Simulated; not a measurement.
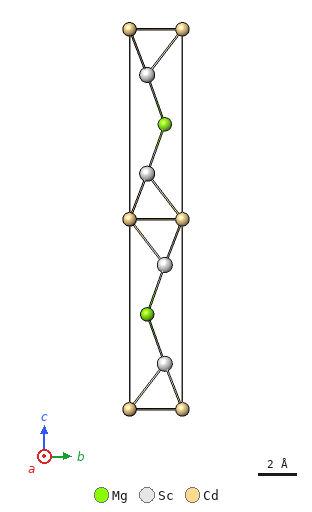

This is the input geometry for a relaxation of a crystal of MgSc2Cd (built on the MAX phase (211) type). Style: ball-and-stick. Shown: the cell of the calculation, along the a axis.

Case: MAX phase (211) type (P6_3/mmc, No. 194).

Computed with DFT PBE, scalar-relativistic, plane waves, PAW.

Input
```yaml
crystal:
  lattice:
    - [3.284646796, 0.0, 0.0]
    - [-1.642323398, 2.8445875678, 0.0]
    - [0.0, 0.0, 20.4841717851]
  atoms:
    - { symbol: Mg, position: [0.3333333333, 0.6666666667, 0.75] }
    - { symbol: Mg, position: [0.6666666667, 0.3333333333, 0.25] }
    - { symbol: Sc, position: [0.3333333333, 0.6666666667, 0.3799198559] }
    - { symbol: Sc, position: [0.6666666667, 0.3333333333, 0.8799198559] }
    - { symbol: Sc, position: [0.6666666667, 0.3333333333, 0.6200801441] }
    - { symbol: Sc, position: [0.3333333333, 0.6666666667, 0.1200801441] }
    - { symbol: Cd, position: [0.0, 0.0, 0.5] }
    - { symbol: Cd, position: [0.0, 0.0, 0.0] }
basis:
  ecutwfc: 420
kpoints:
  mp_grid: { grid: [12, 12, 2] }
hamiltonian:
  xc: pbe
scf:
  occupations: { method: gaussian, width: 0.1 }
output:
  forces: true
  stress: true
  eigenvalues: true
relax:
  adjacent_minimum: "off"
  f_tol: 0.01
  max_steps: 80
  cell: { stress_tol: 0.05 }
```

Run as
```bash
dft run input.yaml --threads 1 --pin off --max-ram 2560MiB --backend cpu --events-out ev --progress --plain --runs-dir out
```

Q: Where does the relaxation end?

A: The largest moves relative to the cell, 0.005 Å, are those of Sc3, Sc4, Sc5 and Sc6. Sc3 goes along −c. Mg and Cd stay in place. The drawn cell changes as follows: a = b 3.285 → 3.279 Å (−0.2 %), c 20.484 → 20.570 Å (+0.4 %); the volume changes by +0.1 %. Some distances before and after: Sc3–Cd7 3.106 → 3.116 Å, Sc3–Sc3 3.285 → 3.279 Å, Cd7–Cd7 3.285 → 3.279 Å, Mg1–Mg1 3.285 → 3.279 Å. The space group stays P6_3/mmc (No. 194). Over 2 accepted moves (3 points after the start) the energy falls by 1.0 meV per cell of the calculation. Largest force component: 0.02 eV/Å at the start, 0.00081 eV/Å at the end. The pressure goes from 0.11 to 0.00 GPa. At 1 point the geometry stayed and the basis and grid were re-selected for the new cell (energy shift of less than 0.05 meV per cell of the calculation at most each time). The run took 110 s on 1 thread of Arm Neoverse V1, on a shared host, peak memory 0.64 GiB.

The structure at the end:

```
CELL_PARAMETERS angstrom
3.27943 0.00000 0.00000
-1.63971 2.84007 0.00000
0.00000 0.00000 20.57013
ATOMIC_POSITIONS crystal
Mg 0.33333 0.66667 0.75000
Mg 0.66667 0.33333 0.25000
Sc 0.33333 0.66667 0.37968
Sc 0.66667 0.33333 0.87968
Sc 0.66667 0.33333 0.62032
Sc 0.33333 0.66667 0.12032
Cd 0.00000 0.00000 0.50000
Cd 0.00000 0.00000 0.00000
```
